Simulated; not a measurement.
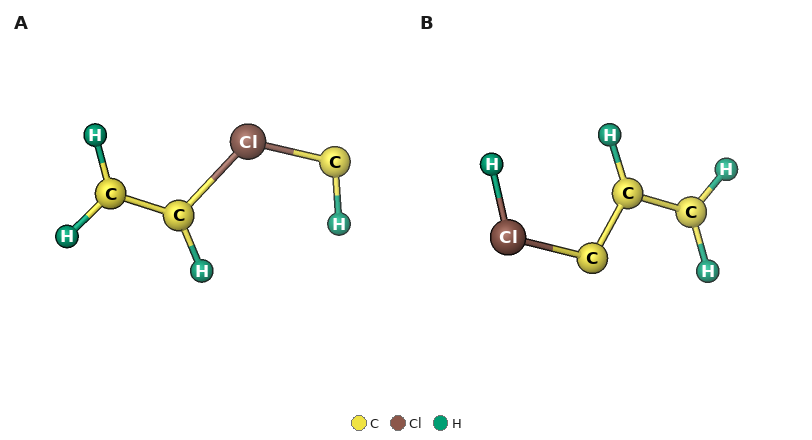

2 stationary structures of one formula. Charge +1, singlet. Geometries: PBE0-D4/def2-TZVP. Electronic energies: B3LYP-D4/def2-TZVPP, without zero-point energy. No frequency run is at hand to confirm each as a minimum. Each is one conformer, not always the lowest.

**Which is lowest in energy, and by how much?**

B is lowest (Cs); A lies 24.6 kcal/mol above it (Cs).

Give E(B) − E(A) in kcal/mol at these levels too: r2SCAN-D4/def2-TZVPP; B3LYP-D4/def2-TZVPP; ωB97M-V/def2-TZVPP; PBE0-D4/def2-TZVP; RHF-CCSD(T) (frozen core)/def2-TZVPP; PBE-D4/def2-TZVPP; PBE0-D4/def2-TZVPP.

```json
{"level": "r2SCAN-D4/def2-TZVPP", "E(B) − E(A) (kcal/mol)": "−23.6"}
{"level": "B3LYP-D4/def2-TZVPP", "E(B) − E(A) (kcal/mol)": "−24.6"}
{"level": "ωB97M-V/def2-TZVPP", "E(B) − E(A) (kcal/mol)": "−24.9"}
{"level": "PBE0-D4/def2-TZVP", "E(B) − E(A) (kcal/mol)": "−24.4"}
{"level": "RHF-CCSD(T) (frozen core)/def2-TZVPP", "E(B) − E(A) (kcal/mol)": "−23.6"}
{"level": "PBE-D4/def2-TZVPP", "E(B) − E(A) (kcal/mol)": "−22.9"}
{"level": "PBE0-D4/def2-TZVPP", "E(B) − E(A) (kcal/mol)": "−24.5"}
```

Timing: 14 timed runs behind this (inputs of 8 atoms) needed 2.2 s to 3.5 min of wall time each (median 4.3 s), on 2 threads of Arm Neoverse V1. Among them: PBE-D4/def2-TZVPP (2 runs), 2.2 s each; PBE0-D4/def2-TZVP (2 runs), 24 s to 3.5 min each. Each time covers all that its run computed. The hosts were shared, and the program was a development build.
